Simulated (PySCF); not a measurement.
## Run report: C2H4Cl3Si, geometry relaxation

System: C2H4Cl3Si, multiplicity 2, SMILES C[CH][Si](Cl)(Cl)Cl.
Method: PBE0-D3(BJ)/def2-SVP geometry optimisation, gas phase (PySCF 2.14.0).

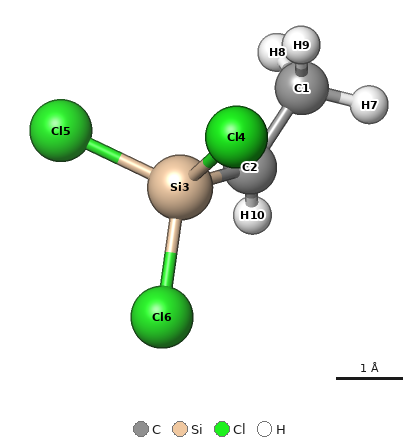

*The structure as given in the input (ball-and-stick view, seen at a tilt; atoms are numbered from 1 in the order of the input).*

### The input
```
{"job": {"xc": "PBE0", "basis": "def2-SVP", "d3": "d3bj", "grid": 1, "kind": "geom"}, "charge": 0, "multiplicity": 2}
C     -1.359387     0.078341     0.647003
C     -0.251885    -0.529461    -0.115605
Si     1.454519     0.171403    -0.244687
Cl     1.369600     2.194829    -0.329045
Cl     2.612329    -0.311162     1.360904
Cl     2.355501    -0.554925    -1.904050
H     -2.253064     0.159353     0.023721
H     -1.637456    -0.564898     1.487359
H     -1.099511     1.060394     1.030513
H     -0.476952    -1.473660    -0.590272
```

The first line tells a small driver script what to run in PySCF; the rest is the geometry in Å.

Launch command:
```bash
OMP_NUM_THREADS=1 python <driver script> task.json out
```

### What the program printed
```
step   0  E = -1747.58649302  max force = 0.017595
step   1  E = -1747.58816141  max force = 0.004411
step   2  E = -1747.58829180  max force = 0.000688
step   3  E = -1747.58828006  max force = 0.000750
step   4  E = -1747.58827978  max force = 0.000519
step   5  E = -1747.58828113  max force = 0.000126
step   6  E = -1747.58828221  max force = 0.000117
optimisation converged
```

### Trajectory as extended XYZ (Å, eV, eV/Å), 7 frames, from step=0 to step=6
```
10
Properties=species:S:1:pos:R:3:forces:R:3 step=0 energy=-47554.25066
C    -1.3594    0.0783    0.6470    0.2356  -0.0934  -0.0925
C    -0.2519   -0.5295   -0.1156    0.6052   0.5183   0.0856
Si    1.4545    0.1714   -0.2447   -0.9048  -0.5443   0.1603
Cl    1.3696    2.1948   -0.3291   -0.0481   0.5914  -0.0382
Cl    2.6123   -0.3112    1.3609    0.2304  -0.1012   0.3629
Cl    2.3555   -0.5549   -1.9041    0.2865  -0.2099  -0.5016
H    -2.2531    0.1593    0.0237   -0.3441   0.1116  -0.1954
H    -1.6375   -0.5649    1.4874   -0.1207  -0.1805   0.3538
H    -1.0995    1.0604    1.0305   -0.0272   0.4569   0.2038
H    -0.4769   -1.4737   -0.5903    0.0873  -0.5490  -0.3387
10
Properties=species:S:1:pos:R:3:forces:R:3 step=1 energy=-47554.29606
C    -1.3588    0.1048    0.6479   -0.0688   0.0408   0.0583
C    -0.2566   -0.5272   -0.1158    0.0634  -0.1282  -0.0908
Si    1.4424    0.1284   -0.2485    0.1559   0.1852  -0.0310
Cl    1.3782    2.1922   -0.3698    0.0110  -0.2268   0.0058
Cl    2.6050   -0.3343    1.3951   -0.1116   0.0297  -0.1286
Cl    2.3858   -0.6229   -1.9189   -0.1193   0.0425   0.1789
H    -2.2686    0.1962    0.0272    0.0280   0.0002   0.0124
H    -1.6454   -0.5226    1.5137    0.0100   0.0176  -0.0157
H    -1.1021    1.1059    1.0252    0.0025  -0.0219  -0.0213
H    -0.4646   -1.4916   -0.6009    0.0287   0.0610   0.0321
10
Properties=species:S:1:pos:R:3:forces:R:3 step=2 energy=-47554.29961
C    -1.3563    0.0956    0.6478   -0.0173   0.0030   0.0087
C    -0.2480   -0.5330   -0.1148   -0.0255  -0.0009  -0.0155
Si    1.4397    0.1479   -0.2497    0.0237  -0.0299  -0.0042
Cl    1.3690    2.1969   -0.4021   -0.0012  -0.0187  -0.0110
Cl    2.5822   -0.2919    1.4054   -0.0115   0.0200  -0.0183
Cl    2.3784   -0.6379   -1.8963   -0.0055   0.0126   0.0354
H    -2.2662    0.1798    0.0266    0.0170  -0.0059   0.0107
H    -1.6380   -0.5277    1.5177    0.0066   0.0125  -0.0129
H    -1.1044    1.1007    1.0180   -0.0002  -0.0222  -0.0139
H    -0.4431   -1.5015   -0.5943    0.0140   0.0296   0.0211
10
Properties=species:S:1:pos:R:3:forces:R:3 step=3 energy=-47554.29929
C    -1.3590    0.0974    0.6386    0.0143  -0.0076  -0.0111
C    -0.2480   -0.5325   -0.1195   -0.0122   0.0110   0.0269
Si    1.4418    0.1445   -0.2411   -0.0386  -0.0005  -0.0010
Cl    1.3678    2.1873   -0.4417   -0.0004   0.0345  -0.0125
Cl    2.5604   -0.2496    1.4373    0.0128  -0.0040   0.0285
Cl    2.4030   -0.6731   -1.8533    0.0299  -0.0209  -0.0305
H    -2.2698    0.1701    0.0189   -0.0020  -0.0044   0.0003
H    -1.6346   -0.5175    1.5158    0.0027   0.0001   0.0017
H    -1.1105    1.1068    0.9972   -0.0005   0.0006  -0.0030
H    -0.4375   -1.5032   -0.5938   -0.0060  -0.0086   0.0006
10
Properties=species:S:1:pos:R:3:forces:R:3 step=4 energy=-47554.29929
C    -1.3574    0.0933    0.6431    0.0178  -0.0070  -0.0074
C    -0.2465   -0.5367   -0.1142   -0.0061   0.0180   0.0030
Si    1.4380    0.1502   -0.2497   -0.0124  -0.0082   0.0226
Cl    1.3571    2.1896   -0.4808   -0.0077   0.0267  -0.0099
Cl    2.5515   -0.2159    1.4394    0.0107   0.0004   0.0143
Cl    2.4119   -0.6850   -1.8456    0.0130  -0.0161  -0.0262
H    -2.2709    0.1566    0.0267   -0.0080  -0.0034  -0.0039
H    -1.6261   -0.5159    1.5260    0.0015  -0.0019   0.0081
H    -1.1122    1.1064    0.9923   -0.0019   0.0107   0.0027
H    -0.4321   -1.5125   -0.5787   -0.0069  -0.0192  -0.0034
10
Properties=species:S:1:pos:R:3:forces:R:3 step=5 energy=-47554.29932
C    -1.3542    0.0911    0.6493    0.0014  -0.0005   0.0016
C    -0.2457   -0.5401   -0.1098    0.0021   0.0033  -0.0042
Si    1.4350    0.1535   -0.2575    0.0065  -0.0040  -0.0030
Cl    1.3421    2.1909   -0.5127   -0.0034  -0.0018  -0.0023
Cl    2.5534   -0.1894    1.4340    0.0034   0.0024   0.0013
Cl    2.4106   -0.6951   -1.8476   -0.0053   0.0028   0.0035
H    -2.2726    0.1434    0.0389   -0.0044  -0.0028  -0.0002
H    -1.6131   -0.5115    1.5399    0.0019   0.0007   0.0048
H    -1.1125    1.1088    0.9878   -0.0010   0.0064  -0.0010
H    -0.4297   -1.5214   -0.5640   -0.0013  -0.0064  -0.0005
10
Properties=species:S:1:pos:R:3:forces:R:3 step=6 energy=-47554.29935
C    -1.3523    0.0907    0.6534   -0.0025   0.0013   0.0023
C    -0.2456   -0.5419   -0.1071    0.0024  -0.0027  -0.0060
Si    1.4336    0.1539   -0.2626    0.0043   0.0018   0.0060
Cl    1.3343    2.1903   -0.5242   -0.0011  -0.0035  -0.0013
Cl    2.5576   -0.1812    1.4271   -0.0008   0.0018  -0.0047
Cl    2.4065   -0.6968   -1.8528   -0.0033   0.0006   0.0008
H    -2.2738    0.1369    0.0471   -0.0009  -0.0029   0.0020
H    -1.6052   -0.5074    1.5489    0.0025   0.0023   0.0025
H    -1.1120    1.1113    0.9850   -0.0003   0.0014  -0.0035
H    -0.4296   -1.5257   -0.5563   -0.0002  -0.0001   0.0020
```

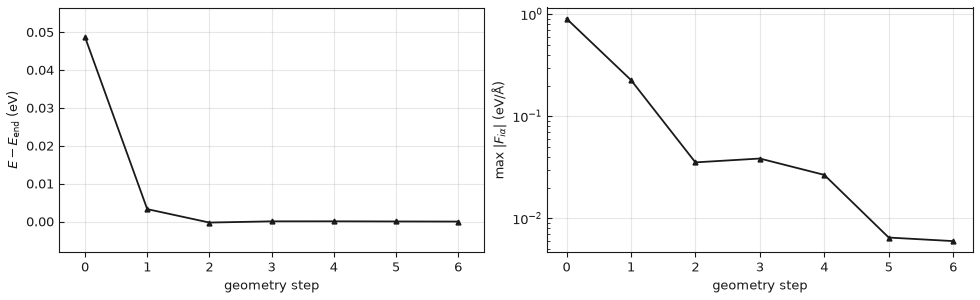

*Progress of the relaxation, step by step (steps are counted from 0).*

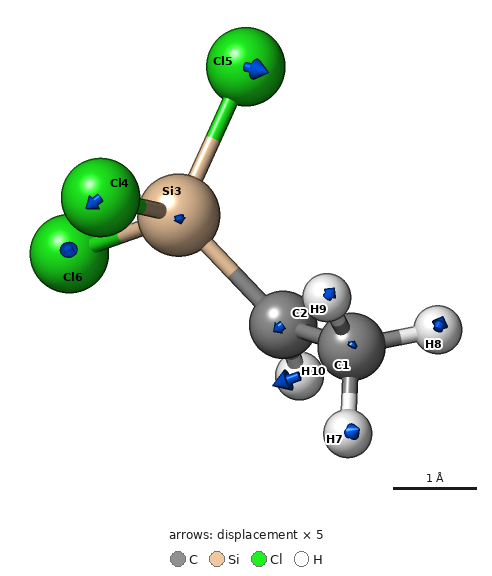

*The starting structure with the displacements as blue arrows, magnified 5 times (ball-and-stick view, seen at a tilt). The two geometries are laid on each other by the best rigid fit.*

H10 moves most after the best rigid fit: 0.076 Å. By element the largest moves are H 0.076 Å, Cl 0.071 Å, C 0.031 Å, Si 0.024 Å. Among the contacts that change: Si3–Cl4 2.027 → 2.056 Å, Si3–Cl6 2.023 → 2.049 Å, C2–Si3 1.849 → 1.824 Å, Si3–Cl5 2.037 → 2.057 Å. Among the angles that change: C1–C2–H10 115.5° → 117.8°, Si3–C2–H10 119.5° → 117.5°. Over 6 geometry steps the energy falls by 0.049 eV. The largest force component goes from 0.9 to 0.006 eV/Å. (Atoms are counted from 1 in the order of the input.)

### Results in brief

- outcome: converged
- total energy: −1747.588282 hartree
- ⟨S²⟩: 0.754
- dipole moment: 2.53 D
- point group: C1
- hardware: 1 CPU thread, shared host
- wall time: 74 s
- peak memory: 0.53 GiB

Hardware used: one thread of Arm Neoverse V2. The machine was shared with other jobs.
